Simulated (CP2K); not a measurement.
# 3-aminopyridine: bond lengths and angles

3-aminopyridine (C₅H₆N₂), its geometry optimised with PBE in CP2K. Hydrogen atoms carry no label.

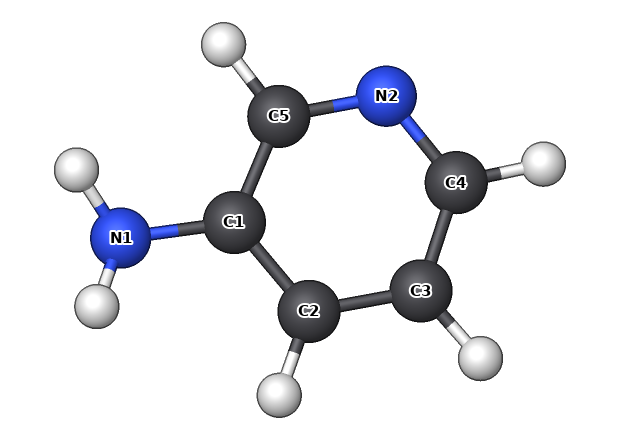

All atoms other than hydrogen lie in one plane, to within 0.03 Å. Among the bonds without hydrogen the shortest is an N–C bond with 1.338 Å, the longest a C–C bond with 1.413 Å.

| bond | length (Å) |
| --- | --- |
| N1–C1 | 1.394 |
| C1–C2 | 1.405 |
| C1–C5 | 1.413 |
| C2–C3 | 1.393 |
| C3–C4 | 1.398 |
| C4–N2 | 1.345 |
| N2–C5 | 1.338 |

| angle | degrees |
| --- | --- |
| N1–C1–C2 | 121.8 |
| N1–C1–C5 | 121.0 |
| C2–C1–C5 | 117.0 |
| C1–C2–C3 | 119.0 |
| C2–C3–C4 | 119.3 |
| C3–C4–N2 | 122.7 |
| C4–N2–C5 | 117.7 |
| C1–C5–N2 | 124.3 |

Run time: 4 min on 2 threads of Arm Neoverse V2, shared host (CP2K, relaxation, PBE, C5H6N2, 13 atoms, basis TZV2P-MOLOPT).
